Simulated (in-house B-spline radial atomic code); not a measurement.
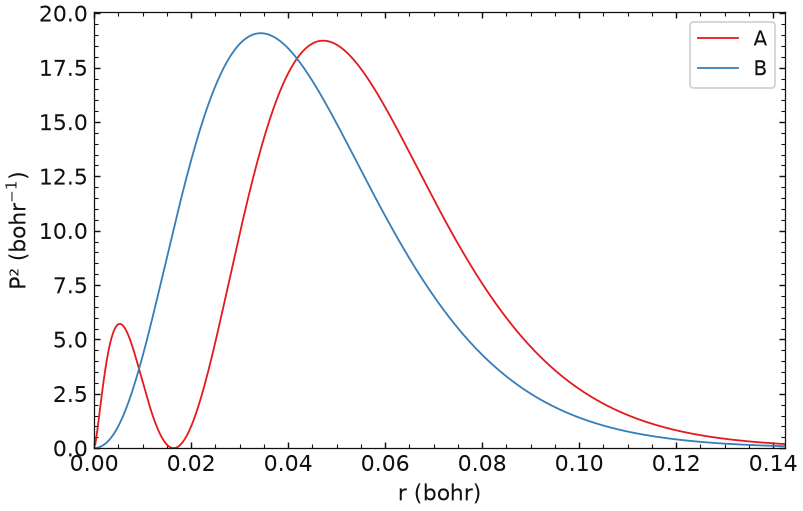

Np⁸³⁺ (Z = 93, 10 electrons) in the configuration [Ne]. All numbers are computed, not measured: Dirac-Hartree-Fock, average of configuration, Fermi nucleus, basis-set limit (an in-house B-spline radial code).

The plot shows the radial probability densities P² (large components) of 2s and 2p1/2.

> Which curve belongs to which orbital?

A is 2s; B is 2p1/2. 2p1/2: outer maximum at 0.0337 bohr, ⟨r⟩ = 0.0443 bohr, 0 nodes, eigenvalue −30.10 keV; 2s: outer maximum at 0.0474 bohr, ⟨r⟩ = 0.0548 bohr, 1 node, eigenvalue −30.80 keV.

Timing: a run of the calculation behind this needed 0.14 s of wall time on one thread (processor not recorded).
